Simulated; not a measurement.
# Ba2C (model cell, started as antifluorite): from the cell to its phonons

Aim: the vibrations of Ba2C (model cell, started as antifluorite), their spectra, and whether the structure is stable.

Method: DFT PBEsol, scalar-relativistic, plane waves, norm-conserving pseudopotentials.

The structure was built from a prototype and need not be the compound's stable phase.

### Step 1. The starting structure

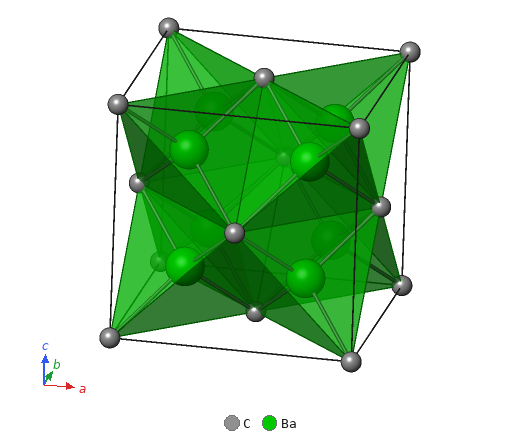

The starting structure, seen slightly off an axis (carbon grey, barium green). This picture shows the conventional cell, with its axes. Some periodic images of atoms are drawn too.

### Step 2. Rough relaxation

A rough relaxation comes first, because large forces or stress need no tight tolerances yet.

Input file input.yaml:

```yaml
crystal:
  lattice:
    - [0.0, 3.15926, 3.15926]
    - [3.15926, 0.0, 3.15926]
    - [3.15926, 3.15926, 0.0]
  atoms:
    - { symbol: C, position: [0.0, 0.0, 0.0] }
    - { symbol: Ba, position: [0.25, 0.25, 0.25] }
    - { symbol: Ba, position: [0.75, 0.75, 0.75] }
kpoints:
  mp_grid: { grid: [6, 6, 6] }
hamiltonian:
  xc: pbesol
  pseudopotentials: { kind: nc }
scf:
  occupations: { method: gaussian, width: 0.1 }
output:
  forces: true
  stress: true
  eigenvalues: true
relax:
  adjacent_minimum: "off"
  f_tol: 0.05
  max_steps: 80
  cell: { stress_tol: 0.5 }
```

Run with:

```
> dft run input.yaml --threads 4 --pin off --max-ram 7168MiB --backend cpu --events-out ev --progress --plain --runs-dir out
```

Numbers of over 12 decimals in the logs are rounded to 6 here.

What it wrote:

```text
The last accepted step is kept in <dir> (removed where the run ends without a failure and the disk answers)
Engine: dft, aarch64-unknown-linux-gnu
Pseudopotentials: kind: nc
Pseudopotential: C, nc, valence charge 4, recommended cutoff 1115.666836 eV (normal), C.nc.paw (PseudoDojo's, or run here from an input of PseudoDojo's: the run reads no file of this project's for it)
[...]
--- Relaxed structure (4 steps of the walk, 4 accepted, 1 SCFs on fresh bases) ---
  F+E_penalty+E_count = -1685.58058446 eV   max|allowed force component| = 2.035e-16 eV/Å   (the final SCF, on the basis selected at the relaxed cell)
  cell:  # Å, volume = 80.6163 Å³
    - [0, 3.428711, 3.428711]
    - [3.428711, 0, 3.428711]
    - [3.428711, 3.428711, 0]
  atoms:
    - { symbol: C, position: [0, 0, 0] }
    - { symbol: Ba, position: [0.25, 0.25, 0.25] }
    - { symbol: Ba, position: [0.75, 0.75, 0.75] }
[key lines of the parts left out:]
SCF converged after 6 iterations
Free energy (F): -1685.580584 eV
Fermi energy:    10.286066 eV
P = ⅓ Tr σ = 0.3312 GPa (3.312 kbar)
```

Run time: 5.7 s. Hardware: 4 threads of Arm Neoverse V2, shared host; peak memory 0.55 GiB; 21 s of CPU time.

Relaxation path:

```tsv
step	energy less that of the first step (eV)	largest force component (eV/Å)	pressure (GPa)	volume (Å³)
1	0.0000	0.0000	17.09	63.06
2	-0.6470	0.0000	5.52	72.74
3	-0.7654	0.0000	1.39	78.47
4	-0.7756	0.0000	0.20	80.62
5*	-0.7838	0.0000	0.33	80.62
```

Relaxation steps marked * repeat the geometry before them on a plane-wave basis chosen anew for their cell, so energy and pressure can jump there.

Forces are held to the 48 operations that the run works with; a distortion that breaks them can't arise in this run.

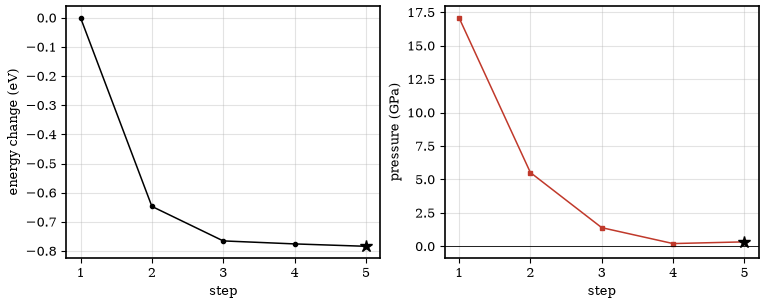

Energy and pressure along the relaxation. Stars mark steps on a basis chosen anew.

```tsv
conventional cell, symmetrised	before	after	change
a (Å)	6.319	6.857	+8.5 %
b (Å)	6.319	6.857	+8.5 %
c (Å)	6.319	6.857	+8.5 %
volume (Å³/atom)	21.02	26.87	+27.8 %
```

The relaxed structure:

```xyz
3
Lattice="0.0000 3.4287 3.4287 3.4287 0.0000 3.4287 3.4287 3.4287 0.0000" Properties=species:S:1:pos:R:3 pbc="T T T"
C     0.0000    0.0000    0.0000
Ba    1.7144    1.7144    1.7144
Ba    5.1431    5.1431    5.1431
```

Numbers from this step:

| Quantity | Value |
| --- | --- |
| pressure | 0.3312 GPa |
| volume per atom | 26.87 Å³ |
| gap on the k-mesh | 0 eV |

In this step the volume went from 21.02 to 26.87 Å³/atom.

### Step 3. Relaxation

Harmonic phonons are second derivatives at a point where the forces vanish, and they are wanted at zero stress, so atoms and cell are relaxed first.

Input file input.yaml:

```yaml
crystal:
  lattice:
    - [0.0, 3.4287109874, 3.4287109874]
    - [3.4287109874, 0.0, 3.4287109874]
    - [3.4287109874, 3.4287109874, 0.0]
  atoms:
    - { symbol: C, position: [0.0, 0.0, 0.0] }
    - { symbol: Ba, position: [0.25, 0.25, 0.25] }
    - { symbol: Ba, position: [0.75, 0.75, 0.75] }
kpoints:
  mp_grid: { grid: [10, 10, 10] }
hamiltonian:
  xc: pbesol
  pseudopotentials: { kind: nc }
scf:
  occupations: { method: gaussian, width: 0.1 }
output:
  forces: true
  stress: true
  eigenvalues: true
  write_density: true
  write_potential: true
  elf: true
  volumetric_format: npy
relax:
  adjacent_minimum: "off"
  f_tol: 0.005
  max_steps: 80
  cell: { stress_tol: 0.05 }
```

What it wrote:

```text
[...]
Crystal: 3 atoms, lattice volume = 80.616 Å³
Basis set: ecut = 1115.666836 eV, 6855 PW (Γ), exchange–correlation on 108×108×108 points (8 copies of the dense FFT grid, shifted against one another)
Bands: 16, of which v1, the nominal top of the filled ones, is band 12 counted from 1 (11 counted from 0)
Symmetry: 48 space group operations
[...]
k-points: 47 of 1000
[...]
SCF iter   1: F=—  HF=-1685.956473 eV  |F-HF|=—  |Δ(HF+E_count)|=         —  Δρ=2.94e-2  dr2=2.01e0  ethr=3.10e-3  ⟨swp⟩=11.7  Hψ=6548  notcnv=0
[...]
SCF iter   8: F=-1685.580986 eV  HF=-1685.580986 eV  |F-HF|=2.11e-9  |Δ(HF+E_count)|=   1.12e-7  Δρ=6.41e-6  dr2=1.79e-8  ethr=4.17e-10  ⟨swp⟩=19.1  Hψ=8518  notcnv=0
SCF 1 converged in 8 iterations: F = -1685.580986 eV  dr2 = 1.79e-8
relax step   1: F+E_penalty+E_count = -1685.58098634 eV  Δ(F+E_penalty+E_count) = +0.000e0 eV  max|allowed force component| = 2.467e-17 eV/Å  Δτ_max = 0.0000 Å  P = +0.339 GPa  Ω = 80.616 Å³  (8 SCF iters, dr2 threshold 1.00e-7 eV, accepted)
Crystal: 3 atoms, lattice volume = 81.709 Å³
[...]
SCF iter   5: F=-1685.581332 eV  HF=-1685.581332 eV  |F-HF|=3.53e-8  |Δ(HF+E_count)|=   1.73e-6  Δρ=1.42e-5  dr2=6.18e-8  ethr=1.20e-9  ⟨swp⟩=17.6  Hψ=8595  notcnv=0
SCF 2 converged in 5 iterations: F = -1685.581332 eV  dr2 = 6.18e-8
relax step   2: F+E_penalty+E_count = -1685.58133221 eV  Δ(F+E_penalty+E_count) = -3.459e-4 eV  max|allowed force component| = 2.390e-16 eV/Å  Δτ_max = 0.0000 Å  P = -0.196 GPa  Ω = 81.709 Å³  energy of the carried Pulay correction = -1.209e-4 eV  (5 SCF iters, dr2 threshold 2.88e-7 eV, accepted)
Crystal: 3 atoms, lattice volume = 81.305 Å³
[...]
SCF iter   5: F=-1685.581628 eV  HF=-1685.581628 eV  |F-HF|=4.60e-9  |Δ(HF+E_count)|=   3.25e-8  Δρ=4.40e-6  dr2=1.97e-8  ethr=4.00e-10  ⟨swp⟩=17.2  Hψ=7762  notcnv=0
SCF 3 converged in 5 iterations: F = -1685.581628 eV  dr2 = 1.97e-8
relax step   3: F+E_penalty+E_count = -1685.58162796 eV  Δ(F+E_penalty+E_count) = -2.958e-4 eV  max|allowed force component| = 1.634e-16 eV/Å  Δτ_max = 0.0000 Å  P = -0.003 GPa  Ω = 81.305 Å³  energy of the carried Pulay correction = -7.641e-5 eV  (5 SCF iters, dr2 threshold 9.61e-8 eV, accepted)
[...]
SCF iter   1: F=—  HF=-1685.581723 eV  |F-HF|=—  |Δ(HF+E_count)|=         —  Δρ=7.74e-6  dr2=2.08e-8  ethr=5.14e-7  ⟨swp⟩=5.1  Hψ=9812  notcnv=0
eigensolver tolerance schedule: the retry pair's looser diagonalisation over-reported the residual by 5923.16 of it (diagonalisation noise at 53.09 of the residual, at the tolerance the schedule requests for it); recorded, not acted on — ethr = c·dr2/N_el stays at c = 1.0e-1
[...]
SCF iter   2: F=—  HF=-1685.581710 eV  |F-HF|=—  |Δ(HF+E_count)|=   1.23e-5  Δρ=4.43e-6  dr2=1.12e-8  ethr=8.67e-11  ⟨swp⟩=4.5  Hψ=2005  notcnv=0
[...]
SCF iter   6: F=-1685.581710 eV  HF=-1685.581710 eV  |F-HF|=9.09e-13  |Δ(HF+E_count)|=  1.06e-10  Δρ=2.97e-8  dr2=1.03e-12  ethr=1.00e-12  ⟨swp⟩=12.8  Hψ=5598  notcnv=0
SCF 4 converged in 6 iterations: F = -1685.581710 eV  dr2 = 1.03e-12
relax step   4: F+E_penalty+E_count = -1685.58171037 eV  Δ(F+E_penalty+E_count) = -8.241e-5 eV  max|allowed force component| = 1.110e-16 eV/Å  Δτ_max = 0.0000 Å  P = -0.001 GPa  Ω = 81.305 Å³  stress off target by 9.45e-4 GPa  SCF on the basis re-selected at this cell (its energy is not comparable with the rows above)  (6 SCF iters)
[...]
SCF converged after 6 iterations
Free energy (F): -1685.581710 eV
[...]
Internal energy: -1685.578734 eV  (E = F + TS)
E sigma→0 (E₀):  -1685.580222 eV
Entropy (-TS):   -0.002976 eV (-0.992 meV/atom)
Fermi energy:    10.252819 eV
[...]
--- Stress (GPa, compression-positive) ---
       -0.000945      -0.000000      -0.000000
       -0.000000      -0.000945      -0.000000
       -0.000000      -0.000000      -0.000945
  P = ⅓ Tr σ = -0.0009 GPa (-0.009 kbar)
--- Band table (eV; the first three rows and the last of 47) ---
  k-point 0: bands = [... 8 lower, 2.1246, 8.1636, 8.1636, 8.1636, 10.3701, 10.4260, 10.4260, 14.7032]
  k-point 1: bands = [... 8 lower, 2.2134, 8.1694, 8.2524, 8.2524, 10.5756, 10.5756, 10.7150, 14.2819]
  k-point 2: bands = [... 8 lower, 2.4170, 8.3303, 8.5057, 8.5057, 11.0042, 11.0042, 11.5049, 13.5364]
  k-point 46: bands = [... 8 lower, 2.7438, 9.2762, 9.4008, 9.7672, 11.0498, 12.2255, 12.3275, 13.4019]
--- Relaxed structure (3 steps of the walk, 3 accepted, 1 SCFs on fresh bases) ---
[...]
cell:  # Å, volume = 81.3052 Å³
    - [0, 3.438450, 3.438450]
    - [3.438450, 0, 3.438450]
    - [3.438450, 3.438450, 0]
  atoms:
    - { symbol: C, position: [0, 0, 0] }
    - { symbol: Ba, position: [0.25, 0.25, 0.25] }
    - { symbol: Ba, position: [0.750000, 0.750000, 0.750000] }
```

Wall time 16 s (4 threads); peak memory 0.66 GiB.

Step by step:

```tsv
step	energy less that of the first step (eV)	largest force component (eV/Å)	pressure (GPa)	volume (Å³)
1	0.0000	0.0000	0.34	80.62
2	-0.0003	0.0000	-0.20	81.71
3	-0.0006	0.0000	0.00	81.31
4*	-0.0007	0.0000	0.00	81.31
```

Relaxation steps marked * repeat the geometry before them on a plane-wave basis chosen anew for their cell, so energy and pressure can jump there.

Forces are held to the 48 operations that the run works with; a distortion that breaks them can't arise in this run.

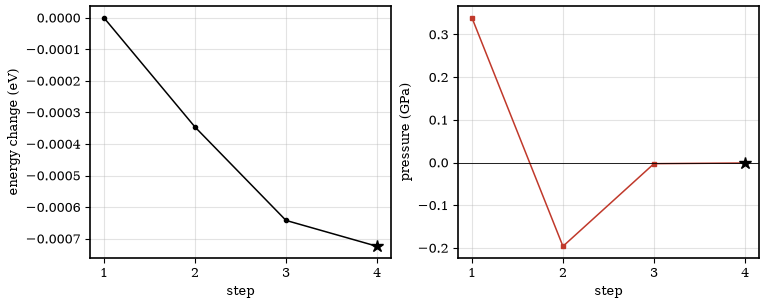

Energy and pressure along the relaxation. Stars mark steps on a basis chosen anew.

```tsv
conventional cell, symmetrised	before	after	change
a (Å)	6.857	6.877	+0.3 %
b (Å)	6.857	6.877	+0.3 %
c (Å)	6.857	6.877	+0.3 %
volume (Å³/atom)	26.87	27.10	+0.9 %
```

Final coordinates:

```xyz
3
Lattice="0.0000 3.4385 3.4385 3.4385 0.0000 3.4385 3.4385 3.4385 0.0000" Properties=species:S:1:pos:R:3 pbc="T T T"
C     0.0000    0.0000    0.0000
Ba    1.7192    1.7192    1.7192
Ba    5.1577    5.1577    5.1577
```

Numbers from this step:

```
pressure        : -9.45e-4 GPa
volume per atom : 27.10 Å³
```

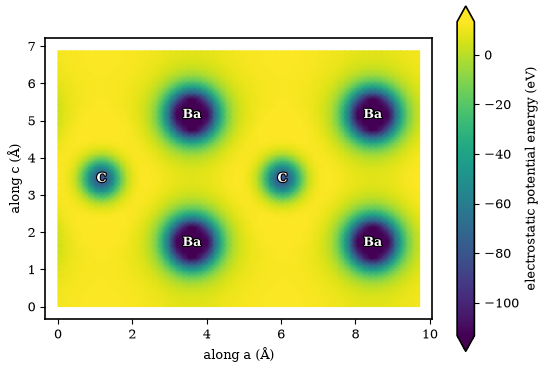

Electrostatic potential energy in the ac plane of a cell with a along [110], b along [-110] and c along [001] of the cube at fractional y = 0.000, with atoms of C and Ba within 0.2 Å of it. With pseudopotentials it is smooth inside the atoms' cores, unlike the true potential. The map starts off the cell's origin, so that atoms lie inside it.

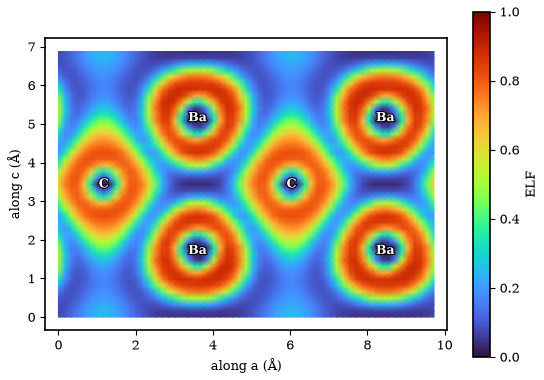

ELF in the ac plane of a cell with a along [110], b along [-110] and c along [001] of the cube at fractional y = 0.000, with atoms of C and Ba within 0.2 Å of it. It is the smooth field of the valence electrons, not physical close to the nuclei. The map starts off the cell's origin, so that atoms lie inside it.

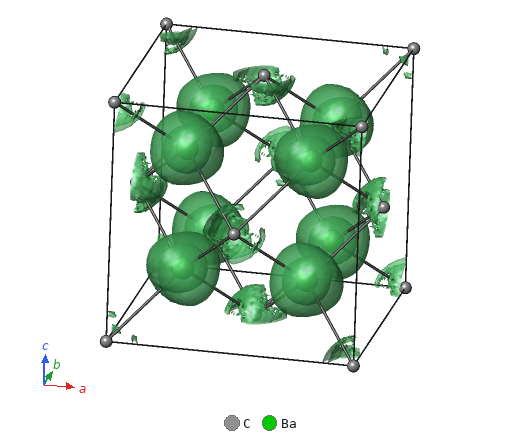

Surface of ELF = 0.81.

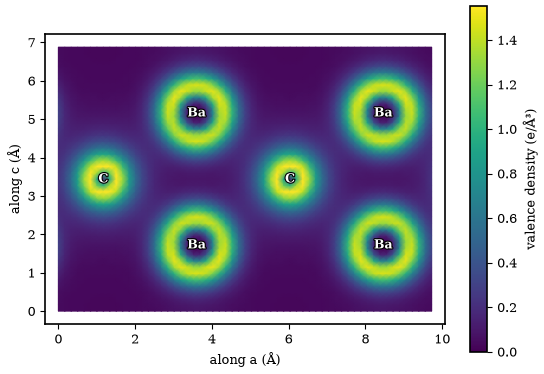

Valence density in the ac plane of a cell with a along [110], b along [-110] and c along [001] of the cube at fractional y = 0.000, with atoms of C and Ba within 0.2 Å of it. It is the smooth field of the valence electrons, not physical close to the nuclei. The map starts off the cell's origin, so that atoms lie inside it.

In this step the volume went from 26.87 to 27.10 Å³/atom.

### Step 4. Relaxing to small forces for the phonons

Phonons need a cell at rest on their own settings, so the relaxation is repeated with tight tolerances on forces and stress, using the mesh and the filling of the phonon run that follows.

Input file input.yaml:

```yaml
crystal:
  lattice:
    - [0.0, 3.4384504321, 3.4384504321]
    - [3.4384504321, 0.0, 3.4384504321]
    - [3.4384504321, 3.4384504321, 0.0]
  atoms:
    - { symbol: C, position: [0.0, 0.0, 0.0] }
    - { symbol: Ba, position: [0.25, 0.25, 0.25] }
    - { symbol: Ba, position: [0.75, 0.75, 0.75] }
kpoints:
  mp_grid: { grid: [12, 12, 12] }
hamiltonian:
  xc: pbesol
  pseudopotentials: { kind: nc }
scf:
  occupations: { method: methfessel_paxton, width: 0.2 }
output:
  forces: true
  stress: true
  eigenvalues: true
relax:
  adjacent_minimum: "off"
  f_tol: 0.001
  max_steps: 60
  cell: { stress_tol: 0.01 }
```

What it wrote:

```text
[...]
Crystal: 3 atoms, lattice volume = 81.305 Å³
Basis set: ecut = 1115.666836 eV, 6855 PW (Γ), exchange–correlation on 108×108×108 points (8 copies of the dense FFT grid, shifted against one another)
Bands: 16, of which v1, the nominal top of the filled ones, is band 12 counted from 1 (11 counted from 0)
Symmetry: 48 space group operations
[...]
k-points: 72 of 1728
[...]
--- Relaxed structure (1 steps of the walk, 1 accepted, 1 SCFs on fresh bases) ---
[...]
cell:  # Å, volume = 81.3052 Å³
    - [0.0, 3.4384504321, 3.4384504321]
    - [3.4384504321, 0.0, 3.4384504321]
    - [3.4384504321, 3.4384504321, 0.0]
  atoms:
    - { symbol: C, position: [0.0, 0.0, 0.0] }
    - { symbol: Ba, position: [0.25, 0.25, 0.25] }
    - { symbol: Ba, position: [0.75, 0.75, 0.75] }
[key lines of the parts left out:]
SCF converged after 7 iterations
Free energy (F): -1685.578605 eV
Fermi energy:    10.269654 eV
P = ⅓ Tr σ = 0.0054 GPa (0.054 kbar)
```

Wall time 13 s (4 threads); peak memory 0.74 GiB; 51 s of CPU time.

Little changed from the start: no atom moved by 0.005 Å and no cell edge by 0.1 %.

Numbers from this step:

| Quantity | Value |
| --- | --- |
| pressure | 0.005433 GPa |

The forces vanish by symmetry and the pressure is 0.005 GPa, within the tolerances set. The cell now holds 27.10 Å³/atom.

### Step 5. Linear response at the zone centre

The zone centre comes first: it holds the modes that light can see, as far as symmetry allows. No field response is asked, since the mesh shows no gap.

input.yaml: that of step 4 with these lines changed.

```diff
@@ -17,9 +17,4 @@
 output:
-  forces: true
-  stress: true
   eigenvalues: true
-relax:
-  adjacent_minimum: "off"
-  f_tol: 0.001
-  max_steps: 60
-  cell: { stress_tol: 0.01 }
+phonons:
+  method: dfpt
```

What it wrote:

```text
zone centre: on kpoints.mp_grid the ground state, and the responses unless they are solved on pairs of k-points, stand on 163 of the mesh's 1728 k-points, reduced under 8 symmetry operations, with k and −k counted as one. Each operation leaves every solved displacement unchanged or reverses it
[...]
Crystal: 3 atoms, lattice volume = 81.305 Å³
Basis set: ecut = 1115.666836 eV, 6855 PW (Γ), exchange–correlation on 108×108×108 points (8 copies of the dense FFT grid, shifted against one another)
Bands: 16, of which v1, the nominal top of the filled ones, is band 12 counted from 1 (11 counted from 0)
Symmetry: 48 space group operations
k-points: 163 of 1728 (irreducible under 8 space group operations, time reversal used)
[...]
SCF iter   1: F=—  HF=-1685.947609 eV  |F-HF|=—  |Δ(HF+E_count)|=         —  Δρ=2.90e-2  dr2=1.97e0  ethr=3.10e-3  ⟨swp⟩=11.1  Hψ=21740  notcnv=0
[...]
SCF iter  11: F=-1685.578605 eV  HF=-1685.578605 eV  |F-HF|=6.82e-13  |Δ(HF+E_count)|=  1.00e-11  S|Δr|=    0.00e0  Δρ=4.20e-8  dr2=7.41e-13  ethr=1.00e-12  ⟨swp⟩=12.9  Hψ=21236  notcnv=0
SCF 1 converged in 11 iterations: F = -1685.578605 eV  dr2 = 7.41e-13
DFPT response loops at Γ: preconditioner auto → Kerker (q_TF=auto, 2.226 Å⁻¹) (partly filled bands, converged f_vac=0.000); β = 1.00, the filter's whole step (`scf.mixing.beta` (0.50) is not read by the response loops under this deck's `scf.mixing.preconditioner`; to damp them name `kerker` or `kerker_dos`, under which they read `scf.mixing.beta`, and type it under 1.00, their step now; both keys bind the ground state too); Broyden in place of MSR1
SCF converged after 11 iterations
[...]
Free energy (F): -1685.578605 eV
[...]
Internal energy: -1685.584772 eV  (E = F + TS)
E sigma→0 (E₀):  -1685.580146 eV
Entropy (-TS):   0.006168 eV (2.056 meV/atom)
Fermi energy:    10.269654 eV
[...]
--- Band table (eV; the first three rows and the last of 163) ---
  k-point 0: bands = [... 8 lower, 2.1291, 8.1658, 8.1658, 8.1658, 10.3697, 10.4261, 10.4261, 14.7049]
  k-point 1: bands = [... 8 lower, 2.1920, 8.1657, 8.2277, 8.2277, 10.5304, 10.5304, 10.6146, 14.3990]
  k-point 2: bands = [... 8 lower, 2.3481, 8.2491, 8.4072, 8.4072, 10.8335, 10.8335, 11.2250, 13.7688]
  k-point 162: bands = [... 8 lower, 2.7591, 9.3617, 9.5318, 9.5318, 11.1118, 12.3495, 12.3495, 13.3035]
--- Phonons (Γ-DFPT): 2 representative perturbations + reference, on 163 of 1728 k-points (Σ response iterations 6) ---
  k mesh reduced under 8 symmetry operations, with k and −k counted as one. Each operation leaves every solved displacement unchanged or reverses it
  ASR residual: 2.131e-5 → 0.000e0 eV/Å²; symmetrization residual: 2.852e-7 eV/Å²
  ASR residual per site (eV/Å²): 2.13e-5 3.88e-6 3.88e-6
  Γ frequencies (cm⁻¹): 0.00 0.00 0.00 68.86 68.86 68.86 231.16 231.16 231.16
  non-analytic LO–TO correction: not included (Born effective charges unavailable; polar crystals: no LO–TO splitting at Γ)
```

Elapsed: 64 s, on 4 threads; peak memory 3.4 GiB.

In the SCF lines HF is the Harris–Foulkes energy and dr2 the Hartree energy of the density residual, in eV; the loop may stop once dr2 is under the threshold and the program's other checks hold. Hψ counts applications of the Hamiltonian.

Numbers from this step:

| Property | Result |
| --- | --- |
| sum-rule residual before enforcement | 2.13e-5 eV/Å² |
| point group | m-3m |
| highest optical mode at the zone centre (no LO-TO term) | 231.2 cm⁻¹ |
| lowest optical zone-centre mode | 68.86 cm⁻¹ |

(Part 1 of 2 ends here.)

[Logs are printed without paths, hosts, clocks, repeated set-up lines and the standing remarks that a program may print on its own settings, such as how far it seeks lower states.]

[Hosts, paths, dates, database ids (printed as entryN), source tags and the programs' standing remarks are cut or masked in the printed files.]
